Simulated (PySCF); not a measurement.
# triplet OCS at 6 levels

Aim: a comparison of 6 runs (UHF/STO-3G, UB3LYP/6-31G*, U-wB97M-V/def2-TZVP, UBLYP/def2-TZVP, UM06-L/def2-TZVP, UTPSS/def2-TZVP) of triplet OCS. Input form: a Python script.

The results are computed with PySCF 2.14.0.

5 further runs of the same task are left out: 5 set aside as unsound or not needed. Runs told in other sessions of the task aren't counted.

### 1 Starting point

OCS has 3 atoms, charge 0, and is taken as a triplet. As SMILES of the parent species, `O=C=S`. The coordinates come from a GFN2-xTB relaxation. That shape belongs to the parent species and isn't relaxed for this state.

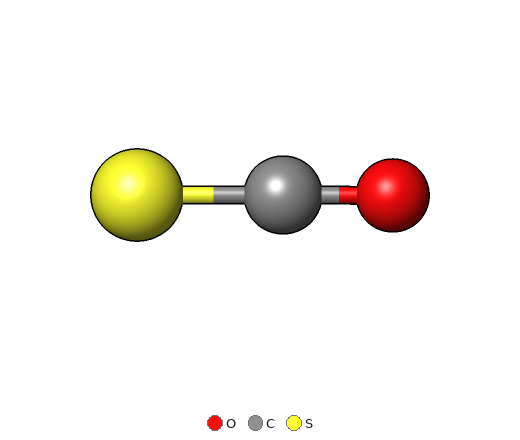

Viewed from a chosen angle; oxygen red, carbon grey, sulfur yellow.

### 2 The energy at UHF/STO-3G (run 1)

File job.py:

```python
from pyscf import gto, scf

mol = gto.M(
    atom=[
    ('O', (0.917690, 0.682680, 0.579560)),
    ('C', (0.092740, 0.066300, 0.058350)),
    ('S', (-1.010430, -0.748980, -0.637910)),
],
    verbose=4,
    spin=2,
    basis='sto-3g',
    max_memory=1860,
)

mf = scf.UHF(mol)
mf.conv_tol = 1e-10
mf.kernel()
if not mf.converged:
    mf = mf.newton().run(mf.mo_coeff, mf.mo_occ)

energy = mf.e_tot
print('Final energy', energy)
```

Run with:

```sh
OMP_NUM_THREADS=1 python job.py
```

Log:

```text
<dir> SyntaxWarning: invalid escape sequence '\W'
  S = {(paw_set(r)[0], bool(re.search(r"spin_orbit\W+true|paw_fr", str((r.get("files") or {}).get("input") or "")) or re.search("(?i)spin.orbit\W+(value\W+)?(true|yes)|value\W+spin-orbit", json.dumps(r.get("inputs"), default=str)))) for r in records}

PySCF version 2.14.0

[INPUT] num. atoms = 3
[INPUT] num. electrons = 30
[INPUT] charge = 0
[INPUT] spin (= nelec alpha-beta = 2S) = 2
[INPUT] symmetry False subgroup None
[INPUT] Mole.unit = angstrom
[INPUT] Symbol           X                Y                Z      unit          X                Y                Z       unit  Magmom
[INPUT]  1 O      0.917690000000   0.682680000000   0.579560000000 AA    1.734182767252   1.290078230718   1.095209672753 Bohr   0.0
[INPUT]  2 C      0.092740000000   0.066300000000   0.058350000000 AA    0.175253200792   0.125288842059   0.110265519368 Bohr   0.0
[INPUT]  3 S     -1.010430000000  -0.748980000000  -0.637910000000 AA   -1.909435968044  -1.415367072777  -1.205475192121 Bohr   0.0

[... 25 lines left out ...]
[... the frontier-level lines of each cycle are left out ...]
[... 1 line left out ...]
[... 1 line left out ...]
[... 58 lines left out ...]
converged SCF energy = -504.250961782532  <S^2> = 2.004111  2S+1 = 3.0027394
Final energy -504.2509617825322
```

Run time: 0.71 s. Hardware: 1 thread of Arm Neoverse V1, shared host; peak memory 0.1 GiB.

### 3 The energy at UB3LYP/6-31G(d) (spherical functions) (run 2)

File run.py:

```python
from pyscf import gto, dft

system = gto.Mole()
system.atom = '''
O      1.734183     1.290078     1.095210
C      0.175253     0.125289     0.110266
S     -1.909436    -1.415367    -1.205475
'''
system.spin = 2
system.verbose = 3
system.unit = 'bohr'
system.basis = '6-31g*'
system.charge = 0
system.max_memory = 1860
system.build()

ks = dft.UKS(system, xc='b3lyp')
ks.grids.level = 5
ks.conv_tol = 1e-10
ks.kernel()
if not ks.converged:
    ks = ks.newton().run(ks.mo_coeff, ks.mo_occ)

e_final = ks.e_tot
print('E = %.10f Eh' % e_final)
```

Run with:

```sh
OMP_NUM_THREADS=1 python run.py
```

Log:

```text
<dir> SyntaxWarning: invalid escape sequence '\W'
  S = {(paw_set(r)[0], bool(re.search(r"spin_orbit\W+true|paw_fr", str((r.get("files") or {}).get("input") or "")) or re.search("(?i)spin.orbit\W+(value\W+)?(true|yes)|value\W+spin-orbit", json.dumps(r.get("inputs"), default=str)))) for r in records}

WARN: HOMO -0.0608074234550672 >= LUMO -0.323341135422019

WARN: HOMO -0.0223977465529783 >= LUMO -0.206613088348557

WARN: HOMO -0.104951565191152 >= LUMO -0.22218612450214

WARN: HOMO -0.107983808031695 >= LUMO -0.228669918974648

WARN: HOMO -0.111019490640387 >= LUMO -0.222093721104163

WARN: HOMO -0.108598212619542 >= LUMO -0.220274684465634

WARN: HOMO -0.109302563730255 >= LUMO -0.220522561454413

WARN: HOMO -0.109205083237835 >= LUMO -0.220321224991053

WARN: HOMO -0.109202248089557 >= LUMO -0.220326957313306

WARN: HOMO -0.109214352359255 >= LUMO -0.220329603793693

WARN: HOMO -0.109210660806752 >= LUMO -0.220329334555541

WARN: HOMO -0.109210436592076 >= LUMO -0.22032971870195

WARN: HOMO -0.109210282421396 >= LUMO -0.22032926839265

WARN: HOMO -0.109210308944444 >= LUMO -0.220329589176537

converged SCF energy = -511.335000540835  <S^2> = 2.004971  2S+1 = 3.0033122
E = -511.3350005408 Eh
```

Wall time 8.7 s (1 thread of Arm Neoverse V1, shared host); peak memory 0.27 GiB.

Runs 3 to 5 aren't shown in full; the table further down has their settings and results.

### 4 The energy at UTPSS/def2-TZVP (run 6)

File calc.py:

```python
from pyscf import gto, dft

mol = gto.Mole()
mol.atom = [
    ('O', (0.917690, 0.682680, 0.579560)),
    ('C', (0.092740, 0.066300, 0.058350)),
    ('S', (-1.010430, -0.748980, -0.637910)),
]
mol.max_memory = 1860
mol.spin = 2
mol.basis = 'def2-tzvp'
mol.verbose = 3
mol.build()

mf = dft.UKS(mol)
mf.xc = 'tpss'
mf.grids.level = 5
mf.conv_tol = 1e-10
mf.kernel()
if not mf.converged:
    mf = mf.newton().run(mf.mo_coeff, mf.mo_occ)

energy = mf.e_tot
print(f'total energy: {energy:.8f} hartree')
```

Run with:

```sh
OMP_NUM_THREADS=1 python calc.py
```

Log:

```text
<dir> SyntaxWarning: invalid escape sequence '\W'
  S = {(paw_set(r)[0], bool(re.search(r"spin_orbit\W+true|paw_fr", str((r.get("files") or {}).get("input") or "")) or re.search("(?i)spin.orbit\W+(value\W+)?(true|yes)|value\W+spin-orbit", json.dumps(r.get("inputs"), default=str)))) for r in records}

WARN: HOMO -0.0854873763928269 >= LUMO -0.313190719116312

WARN: HOMO -0.0148848419040352 >= LUMO -0.189949845123622

WARN: HOMO -0.0779850761321451 >= LUMO -0.234478600617371

WARN: HOMO -0.0874227114577332 >= LUMO -0.260023623933738

WARN: HOMO -0.0917383649575192 >= LUMO -0.248231057493102

WARN: HOMO -0.0869895395293659 >= LUMO -0.244541660887021

WARN: HOMO -0.0891534016998912 >= LUMO -0.245081097364953

WARN: HOMO -0.0887563423099774 >= LUMO -0.244578904002753

WARN: HOMO -0.088662216779001 >= LUMO -0.244474362224539

WARN: HOMO -0.0886765365877663 >= LUMO -0.244479538890854

WARN: HOMO -0.0886823420564888 >= LUMO -0.244484989208607

WARN: HOMO -0.0886805480835781 >= LUMO -0.244484708479436

WARN: HOMO -0.088680241512478 >= LUMO -0.244484151118679

WARN: HOMO -0.0886804738313102 >= LUMO -0.244485102290599

converged SCF energy = -511.457190409658  <S^2> = 2.0075055  2S+1 = 3.0049995
total energy: -511.45719041 hartree
```

Wall time 51 s (1 thread of Arm Neoverse V1, shared host); peak memory 0.54 GiB.

### 5 The series

```
run                                level  integration grid  nlc grid  energy (Eh)  dipole moment (D)  HOMO energy (eV)   ⟨S²⟩  wall time
  1                           UHF/STO-3G                 –         –  -504.250962               1.65             -3.56  2.004     0.71 s
  2  UB3LYP/6-31G* (spherical functions)                 5         –  -511.335001               1.52             -2.97  2.005      8.7 s
  3                  U-wB97M-V/def2-TZVP                 5         1  -511.359826               1.68             -5.59  2.005       93 s
  4                      UBLYP/def2-TZVP                 5         –  -511.406747               1.47             -2.14  2.005       19 s
  5                     UM06-L/def2-TZVP                 5         –  -511.395249               1.40             -2.17  2.009       50 s
  6                      UTPSS/def2-TZVP                 5         –  -511.457190               1.42             -2.41  2.008       51 s
```

### 6 What came out

```
                                 quantity          value
                      run 6: total energy  -511.45719 Eh
                     run 6: dipole moment         1.42 D
run 6: HOMO energy (highest over α and β)       -2.41 eV
                              run 6: ⟨S²⟩          2.008
```

In words: The dipole moment (its size) runs from 1.40 D (UM06-L/def2-TZVP) to 1.68 D (U-wB97M-V/def2-TZVP). Totals of different functionals can't be ranked against each other. In run 1 the basis is minimal, so the values are rough. All runs together took 3.7 min, the longest 93 s.
